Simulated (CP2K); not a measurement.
# SiNH4F (SMILES N[SiH2]F) at PBE/TZV2P-MOLOPT-PBE-GTH (core potential)

Aim: the energy change on altering one bond length of SiNH4F at PBE/TZV2P-MOLOPT-PBE-GTH (core potential), from 2 runs. 

The results are computed with CP2K 2026.2.

### 1 Starting point

SiNH4F: 7 atoms, total charge 0, spin state singlet. SMILES: `N[SiH2]F`. Geometry: relaxed at PBE0-D4/def2-TZVP. This is one conformer, not always the lowest.

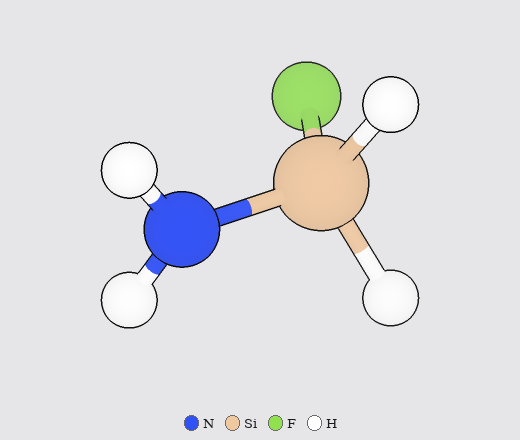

Viewed from a chosen angle; nitrogen blue, silicon light orange, fluorine green, hydrogen white.

### 2 A single-point energy at PBE/TZV2P-MOLOPT-PBE-GTH (core potential)

qs.inp reads:

```
&GLOBAL
   PROJECT_NAME qs
   RUN_TYPE ENERGY
   PRINT_LEVEL MEDIUM
&END GLOBAL
&FORCE_EVAL
   METHOD QUICKSTEP
   &DFT
      BASIS_SET_FILE_NAME BASIS_MOLOPT_UZH
      POTENTIAL_FILE_NAME POTENTIAL_UZH
      ! Quickstep
      &QS
         METHOD GPW
         EPS_DEFAULT 1.0E-10
      &END QS
      &MGRID
         CUTOFF 400
         REL_CUTOFF 50
         NGRIDS 4
      &END MGRID
      &POISSON
         PERIODIC NONE
         POISSON_SOLVER MULTIPOLE
      &END POISSON
      &SCF
         SCF_GUESS ATOMIC
         EPS_SCF 1.0E-06
         MAX_SCF 50
         &OT
            MINIMIZER DIIS
            PRECONDITIONER FULL_ALL
         &END OT
         &OUTER_SCF
            EPS_SCF 1.0E-06
            MAX_SCF 8
         &END OUTER_SCF
      &END SCF
      ! functional
      &XC
         &XC_FUNCTIONAL PBE
         &END XC_FUNCTIONAL
      &END XC
      ! extra output
      &PRINT
         &MOMENTS
            PERIODIC F
            REFERENCE COM
            MAX_MOMENT 1
         &END MOMENTS
         &MO_CUBES
            NLUMO 3
            NHOMO -1
            WRITE_CUBE F
         &END MO_CUBES
         &HIRSHFELD OFF
         &END HIRSHFELD
      &END PRINT
   &END DFT
   &SUBSYS
      &CELL
         ABC 10.5 9.3 10.2
         PERIODIC NONE
      &END CELL
      &COORD
         UNIT bohr
         N     -1.4390264     0.6406172    -1.1814568
         Si     1.0036335    -0.2186413     0.7056237
         F      0.9733979    -3.1254180     1.5680947
         H     -1.4864586     0.1986102    -3.0303648
         H     -3.1788973     0.9703744    -0.4883052
         H      0.8615261     1.2778328     3.0626791
         H      3.3814759     0.1285014    -0.7224423
      &END COORD
      &TOPOLOGY
         &CENTER_COORDINATES
         &END CENTER_COORDINATES
      &END TOPOLOGY
      &KIND N
         BASIS_SET TZV2P-MOLOPT-PBE-GTH-q5
         POTENTIAL GTH-PBE-q5
      &END KIND
      &KIND Si
         BASIS_SET TZV2P-MOLOPT-PBE-GTH-q4
         POTENTIAL GTH-PBE-q4
      &END KIND
      &KIND F
         BASIS_SET TZV2P-MOLOPT-PBE-GTH-q7
         POTENTIAL GTH-PBE-q7
      &END KIND
      &KIND H
         BASIS_SET TZV2P-MOLOPT-PBE-GTH-q1
         POTENTIAL GTH-PBE-q1
      &END KIND
   &END SUBSYS
&END FORCE_EVAL
```

Run with:

```console
OMP_NUM_THREADS=1 cp2k.psmp -i qs.inp -o qs.out
```

The log of the run:

```text
CP2K| version string:                                       CP2K version 2026.2
 CP2K| Input file name                                                    qs.inp

 GLOBAL| Basis set file name                                    BASIS_MOLOPT_UZH
 GLOBAL| Potential file name                                       POTENTIAL_UZH
 GLOBAL| Coordinate file name                                      __STD_INPUT__
 GLOBAL| Method name                                                        CP2K
 GLOBAL| Project name                                                         qs
 GLOBAL| Run type                                                         ENERGY
 GLOBAL| FFT library                                                       FFTW3
 GLOBAL| Diagonalization library                                       ScaLAPACK
 GLOBAL| Global print level                                               MEDIUM
 GLOBAL| Total number of message passing processes                             1
 GLOBAL| Number of threads for this process                                    1
 GLOBAL| CPU model name                                                  UNKNOWN

 CELL| Volume [angstrom^3]:                                           996.030000
 CELL| Vector a [angstrom]:      10.500     0.000     0.000   |a| =    10.500000
 CELL| Vector b [angstrom]:       0.000     9.300     0.000   |b| =     9.300000
 CELL| Vector c [angstrom]:       0.000     0.000    10.200   |c| =    10.200000
 CELL| Angle (b,c), alpha [degree]:                                    90.000000
 CELL| Angle (a,c), beta  [degree]:                                    90.000000
 CELL| Angle (a,b), gamma [degree]:                                    90.000000
 CELL| Numerically orthorhombic:                                             YES
 CELL| Periodicity                                                          NONE

 GENERATE|  Preliminary Number of Bonds generated:                             0
 GENERATE|  Achieved consistency in connectivity generation.

 PW_GRID| Information for grid number                                          1
 PW_GRID| Cutoff [a.u.]                                                     28.9
 PW_GRID| spherical cutoff:                                                   NO
 PW_GRID|   Bounds   1              0      49                Points:          50
 PW_GRID|   Bounds   2              0      49                Points:          50
 PW_GRID|   Bounds   3              0      49                Points:          50
 PW_GRID| Volume element (a.u.^3)  0.5377E-01     Volume (a.u.^3)      6721.5437
 PW_GRID| Grid span                                                    HALFSPACE

 DFT| Spin restricted Kohn-Sham (RKS) calculation                            RKS
 DFT| Multiplicity                                                             1
 DFT| Number of spin states                                                    1
 DFT| Charge                                                                   0
 DFT| Self-interaction correction (SIC)                                       NO
 DFT| Cutoffs: density                                              1.000000E-10
 DFT|          gradient                                             1.000000E-10
 DFT|          tau                                                  1.000000E-10
 DFT|          cutoff_smoothing_range                               0.000000E+00
 DFT| XC density smoothing                                                  NONE
 DFT| XC derivatives                                                          PW

 FUNCTIONAL| PBE:

 QS| Method:                                                                 GPW
 QS| Density plane wave grid type                        NON-SPHERICAL FULLSPACE
 QS| Number of grid levels:                                                    4
 QS| Density cutoff [a.u.]:                                                200.0
 QS| Multi grid cutoff [a.u.]: 1) grid level                               200.0
 QS|                           2) grid level                                66.7
 QS|                           3) grid level                                22.2
 QS|                           4) grid level                                 7.4
 QS| Grid level progression factor:                                          3.0
 QS| Relative density cutoff [a.u.]:                                        25.0
 QS| Interaction thresholds: eps_pgf_orb:                                1.0E-05
 QS|                         eps_filter_matrix:                          0.0E+00
 QS|                         eps_core_charge:                            1.0E-12
 QS|                         eps_rho_gspace:                             1.0E-10
 QS|                         eps_rho_rspace:                             1.0E-10
 QS|                         eps_gvg_rspace:                             1.0E-05
 QS|                         eps_ppl:                                    1.0E-02
 QS|                         eps_ppnl:                                   1.0E-07

 ATOMIC KIND INFORMATION

  1. Atomic kind: N                                     Number of atoms:       1

     Orbital Basis Set                                   TZV2P-MOLOPT-PBE-GTH-q5

       Number of orbital shell sets:                                           1
       Number of orbital shells:                                               9
       Number of primitive Cartesian functions:                                5
[... 162 lines left out ...]
  Step     Update method      Time    Convergence         Total energy    Change
[... 1 line left out ...]
  Decoupling Energy:                                               0.0022722540
[... 1 line left out ...]
  Decoupling Energy:                                               0.0088845335
[... 1 line left out ...]
  Decoupling Energy:                                               0.0006849228
[... 1 line left out ...]
  Decoupling Energy:                                               0.0000488266
[... 1 line left out ...]
  Decoupling Energy:                                               0.0004324492
[... 1 line left out ...]
  Decoupling Energy:                                               0.0001660159
[... 1 line left out ...]
  Decoupling Energy:                                               0.0002010133
[... 1 line left out ...]
  Decoupling Energy:                                               0.0001963324
[... 1 line left out ...]
  Decoupling Energy:                                               0.0002022137
[... 1 line left out ...]
  Decoupling Energy:                                               0.0002060383
[... 1 line left out ...]
  Decoupling Energy:                                               0.0002031874
[... 1 line left out ...]
  Decoupling Energy:                                               0.0002015961
[... 1 line left out ...]
  Decoupling Energy:                                               0.0002048049
[... 1 line left out ...]
  Decoupling Energy:                                               0.0002022661
[... 1 line left out ...]
  Decoupling Energy:                                               0.0002028919
[... 1 line left out ...]
  Decoupling Energy:                                               0.0002024070
    16 OT DIIS     0.15E+00    1.5     0.00006967       -40.5773470548 -1.13E-06
  Decoupling Energy:                                               0.0002023799
    17 OT DIIS     0.15E+00    1.5     0.00005919       -40.5773474163 -3.62E-07
  Decoupling Energy:                                               0.0002023087
    18 OT DIIS     0.15E+00    1.5     0.00004039       -40.5773475765 -1.60E-07
  Decoupling Energy:                                               0.0002022612
    19 OT DIIS     0.15E+00    1.5     0.00002424       -40.5773476911 -1.15E-07
  Decoupling Energy:                                               0.0002021929
    20 OT DIIS     0.15E+00    1.5     0.00001532       -40.5773477196 -2.85E-08
  Decoupling Energy:                                               0.0002022577
    21 OT DIIS     0.15E+00    1.5     0.00000900       -40.5773477371 -1.75E-08
  Decoupling Energy:                                               0.0002021822
    22 OT DIIS     0.15E+00    1.5     0.00000527       -40.5773477433 -6.18E-09
  Decoupling Energy:                                               0.0002022268
    23 OT DIIS     0.15E+00    1.5     0.00000389       -40.5773477463 -3.02E-09
  Decoupling Energy:                                               0.0002022011
    24 OT DIIS     0.15E+00    1.5     0.00000275       -40.5773477475 -1.12E-09
  Decoupling Energy:                                               0.0002022050
    25 OT DIIS     0.15E+00    1.5     0.00000224       -40.5773477480 -5.84E-10
  Decoupling Energy:                                               0.0002022064
    26 OT DIIS     0.15E+00    1.5     0.00000185       -40.5773477483 -2.30E-10
  Decoupling Energy:                                               0.0002022109
    27 OT DIIS     0.15E+00    1.5     0.00000098       -40.5773477484 -1.68E-10

  *** SCF run converged in    27 steps ***

  Electronic density on regular grids:        -20.0000000873       -0.0000000873
  Core density on regular grids:               19.9999999987       -0.0000000013
  Total charge density on r-space grids:       -0.0000000886
  Total charge density g-space grids:          -0.0000000886

  Overlap energy of the core charge distribution:               0.00000026726599
  Self energy of the core charge distribution:               -105.08440040407739
  Core Hamiltonian energy:                                     29.85225311559341
  Hartree energy:                                              44.57026408150415
  Exchange-correlation energy:                                 -9.91546480872145

  Total energy:                                               -40.57734774843528

  outer SCF iter =    1 RMS gradient =   0.98E-06 energy =        -40.5773477484
  outer SCF loop converged in   1 iterations or   27 steps

 !-----------------------------------------------------------------------------!
                     Mulliken Population Analysis

 #  Atom  Element  Kind  Atomic population                           Net charge
       1     N        1          5.267122                             -0.267122
       2     Si       2          3.306579                              0.693421
       3     F        3          7.369153                             -0.369153
       4     H        4          0.933365                              0.066635
       5     H        4          0.933013                              0.066987
       6     H        4          1.095492                             -0.095492
       7     H        4          1.095277                             -0.095277
 # Total charge                             20.000000                 -0.000000

 !-----------------------------------------------------------------------------!

 ELECTRIC/MAGNETIC MOMENTS
  Reference Point [Bohr]             10.22053900      8.88258017     10.11087844
  Charges
    Electronic=    -20.00000000    Core=    20.00000000    Total=    -0.00000000
  Dipoles are based on the traditional operator.
  Dipole moment [Debye]
    X= -0.1195593E+01 Y=  0.1045816E+01 Z= -0.1117987E+01  Total=      1.9424388

  Eigenvalues of the occupied subspace spin            1
 ---------------------------------------------
      -1.07509816     -0.78838751     -0.50088821     -0.46114111
      -0.41095642     -0.38229321     -0.37637312     -0.32978105
      -0.29107968     -0.24633145
 Fermi Energy [eV] :   -6.703020

  Using OT eigensolver for additional unoccupied orbitals spin            1
  Lowest Eigenvalues of the unoccupied subspace spin            1
 -----------------------------------------------------
 WARNING : did not converge in ot_eigensolver
 number of iterations          299  exceeded maximum
 current gradient / target gradient   1.2330796141944822E-003  /    1.0000000000000001E-005
      -0.01223515      0.00666949      0.05121971

 HOMO - LUMO gap [eV] :    6.370084

 ENERGY| Total FORCE_EVAL ( QS ) energy [hartree]            -40.577347748435280

 MEMORY| Estimated peak process memory [MiB]                                 812

 -------------------------------------------------------------------------------
 ----                             MULTIGRID INFO                            ----
 -------------------------------------------------------------------------------
 count for grid        1:          49564          cutoff [a.u.]          200.00
 count for grid        2:          25308          cutoff [a.u.]           66.67
 count for grid        3:          18540          cutoff [a.u.]           22.22
 count for grid        4:           5150          cutoff [a.u.]            7.41
 total gridlevel count  :          98562

 -------------------------------------------------------------------------------
 -                                                                             -
 -                                T I M I N G                                  -
 -                                                                             -
 -------------------------------------------------------------------------------
 SUBROUTINE                       CALLS  ASD         SELF TIME        TOTAL TIME
                                MAXIMUM       AVERAGE  MAXIMUM  AVERAGE  MAXIMUM
 CP2K                                 1  1.0    0.107    0.107   42.261   42.261
 qs_energies                          1  2.0    0.000    0.000   41.730   41.730
 scf_env_do_scf                       1  3.0    0.000    0.000   39.803   39.803
 scf_env_do_scf_inner_loop           27  4.0    0.002    0.002   38.400   38.400
 qs_ks_update_qs_env                 28  5.0    0.000    0.000   34.162   34.162
 rebuild_ks_matrix                   27  6.0    0.000    0.000   34.160   34.160
 qs_ks_build_kohn_sham_matrix        27  7.0    0.003    0.003   34.160   34.160
 qs_vxc_create                       27  8.0    0.000    0.000   27.220   27.220
 xc_vxc_pw_create                    27  9.0    0.248    0.248   27.220   27.220
 fft_wrap_pw1pw2                    465 10.3    0.008    0.008   21.601   21.601
 fft_wrap_pw1pw2_200                300 11.8    0.110    0.110   20.936   20.936
 xc_rho_set_and_dset_create          27 10.0    0.170    0.170   17.952   17.952
 fft3d_s                            466 12.3   14.921   14.921   14.930   14.930
 xc_functional_eval                  27 11.0    0.000    0.000   12.609   12.609
 pbe_lda_eval                        27 12.0   12.609   12.609   12.609   12.609
 -------------------------------------------------------------------------------

 -------------------------------------------------------------------------------
```

Wall time 43 s (1 thread of Arm Neoverse V1, shared host); peak memory 0.79 GiB.

(Part 1 of 2 ends here.)
